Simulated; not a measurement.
**C2H9GaN2 (SMILES C[CH2][Ga]([NH2])[NH2]): density, localisation and related maps**

The calculation's input:

```
crystal:
  periodic: [false, false, false]
  atoms:
    - {symbol: C, position_ang: [-1.292116, 1.465998, 0.738207]}
    - {symbol: C, position_ang: [0.154045, 1.237680, 0.310438]}
    - {symbol: Ga, position_ang: [0.530754, -0.592467, -0.303065]}
    - {symbol: N, position_ang: [-0.757293, -1.881962, -0.238586]}
    - {symbol: N, position_ang: [2.145663, -1.109468, -0.973832]}
    - {symbol: H, position_ang: [-1.990198, 1.278146, -0.082160]}
    - {symbol: H, position_ang: [-1.460111, 2.493248, 1.076023]}
    - {symbol: H, position_ang: [-1.578456, 0.804823, 1.560616]}
    - {symbol: H, position_ang: [0.429755, 1.926211, -0.494832]}
    - {symbol: H, position_ang: [0.837228, 1.463500, 1.135765]}
    - {symbol: H, position_ang: [-0.654197, -2.805262, -0.622455]}
    - {symbol: H, position_ang: [-1.715045, -1.684476, -0.006832]}
    - {symbol: H, position_ang: [2.384039, -2.065164, -1.176055]}
    - {symbol: H, position_ang: [2.965932, -0.530797, -0.923251]}
basis:
  gaussian: {orbitals: def2-TZVPP}
hamiltonian: {xc: pbe0, dispersion: d4}
output: {orbitals: {seedname: orbitals}}
```

Run with:

```sh
dft run in.yaml --threads 4 --pin off --events-out ev --progress --plain --max-ram 10444MiB
```

Geometry: PBE0-D4/def2-TZVP.

Method: RKS PBE0-D4/def2-TZVPP.

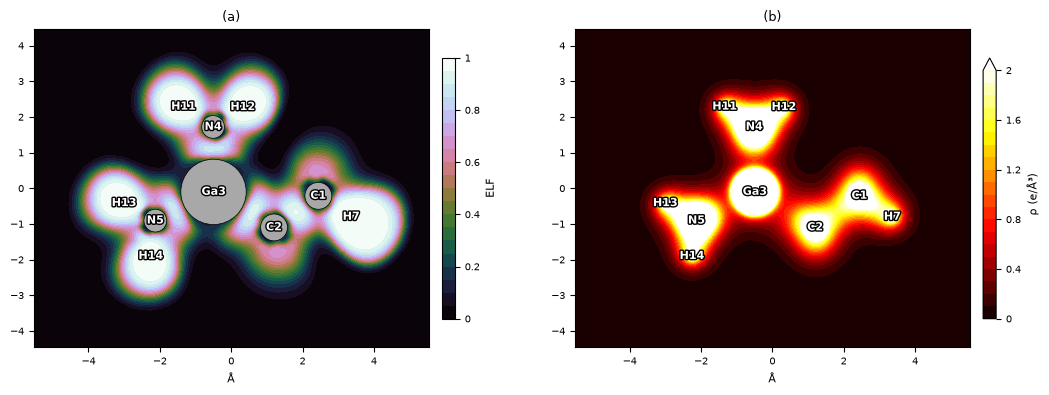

Figure 1. (a) ELF; (b) electron density on the plane of atoms C1, C2 and Ga3. Grey discs cover the atomic cores in the ELF map.

**Interpret the plot.**

The section cuts through C, Ga, N and H sites.
C–C (1.53 Å): ρ is about 1.6 e/Å³ halfway; the ELF peaks at about 0.95 between the atoms: localised, covalent bonding.
Ga–N (1.82 Å): ρ is about 0.91 e/Å³ halfway; the ELF peaks at about 0.85 in the valence shell of N, 0.6 Å from its nucleus, and is about 0.35 at the midpoint.
C–Ga (1.97 Å): the density is about 0.79 e/Å³ at the midpoint; the ELF peaks at about 0.90 in the valence shell of C, 0.7 Å from its nucleus, and is about 0.60 at the midpoint.
N–H (1.00 Å): the density is about 2.9 e/Å³ at the midpoint; the ELF climbs to about 1 towards the hydrogen, as it does in any bond to H; a covalent bond by its length.
C–H (1.09 Å): ρ at the midpoint is about 2 e/Å³; the ELF climbs to about 1 towards the hydrogen: an ordinary covalent bond to hydrogen.

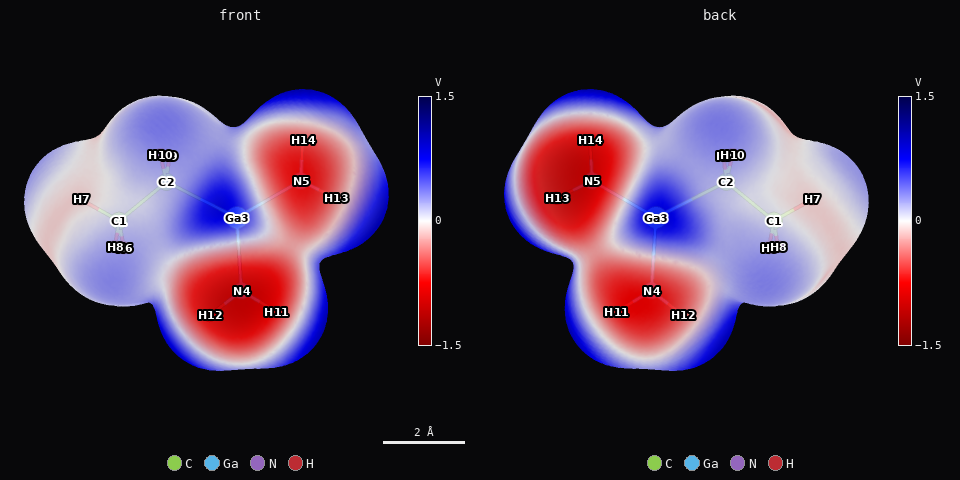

Figure 2. The molecular electrostatic potential painted on the density surface at 0.001 e/bohr³, seen from the front and from behind; the colour scale runs from red (negative) to blue (positive).

**Describe the electrostatic potential map.**

The most negative region (about −1.0 V) lies over N4 and N5, the most positive (about +1.0 V) over H11, H12, H13 and H14.

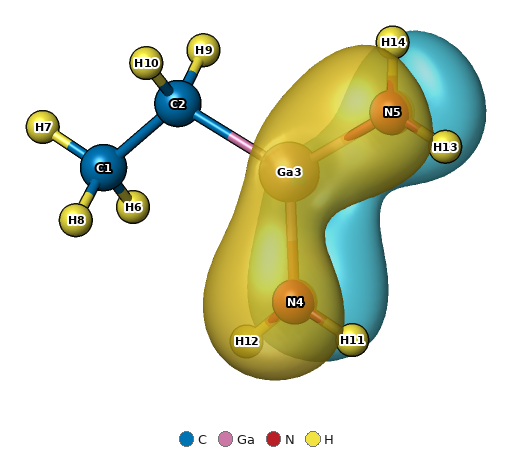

Figure 3. The HOMO−1 at ±0.1 Å⁻³ᐟ² (yellow and cyan are the two phases), seen at a tilt.

**Where does this orbital lie, and at what energy?**

Its weight (Hirshfeld) is mainly on N5 (about 35 %), N4 (about 35 %) and Ga3 (about 20 %). Its energy is −7.32 eV.

Timing: a run of the PBE0-D4/def2-TZVPP single point behind this (14 atoms in its input) took 4.6 s on 4 threads of Arm Neoverse V2. The host was shared with other jobs. The program was a development build.
